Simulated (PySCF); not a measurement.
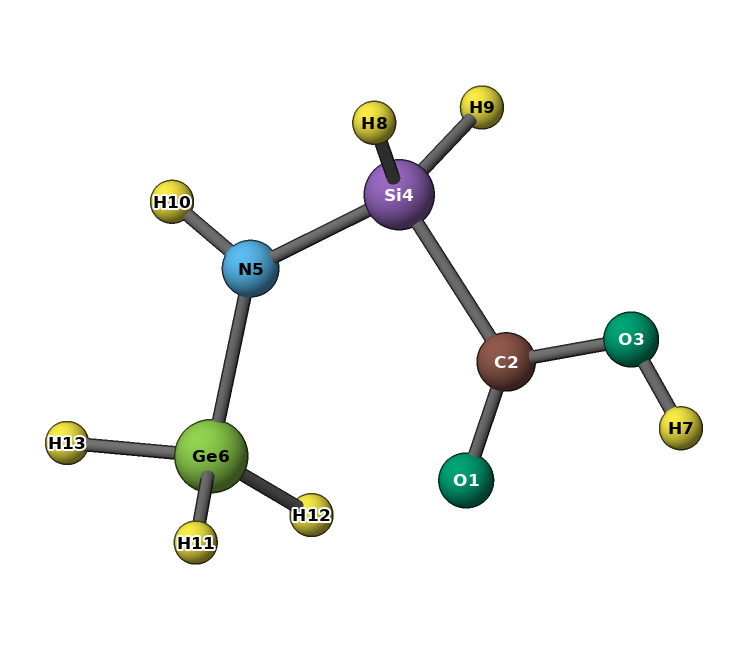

The questions are on isotropic NMR shieldings of the H atoms. The computed structure is the end point of a GFN2-xTB optimisation. No frequency run is at hand to confirm it as a minimum. Properties computed with GIAO PBE0/pcSseg-1 NMR shielding, non-relativistic, gas phase (PySCF 2.14.0).

Give the isotropic NMR shieldings of the H atoms atom by atom.

| atom | σ (ppm) |
| --- | --- |
| H7 | 24.66 |
| H8 | 26.59 |
| H9 | 26.60 |
| H10 | 32.55 |
| H11 | 26.75 |
| H12 | 26.79 |
| H13 | 27.25 |

The geometry is semi-empirical. Around Ge, Si such bond lengths and angles can be off by a tenth of an ångström or more and by several degrees, and values that hang on the shape move with them.

Time and hardware: the PBE0/pcSseg-1 NMR shielding run behind this (13 atoms in its input) took 18 s of wall time on one thread of Arm Neoverse V2, with a peak memory of 0.77 GiB. The host was shared with other jobs.
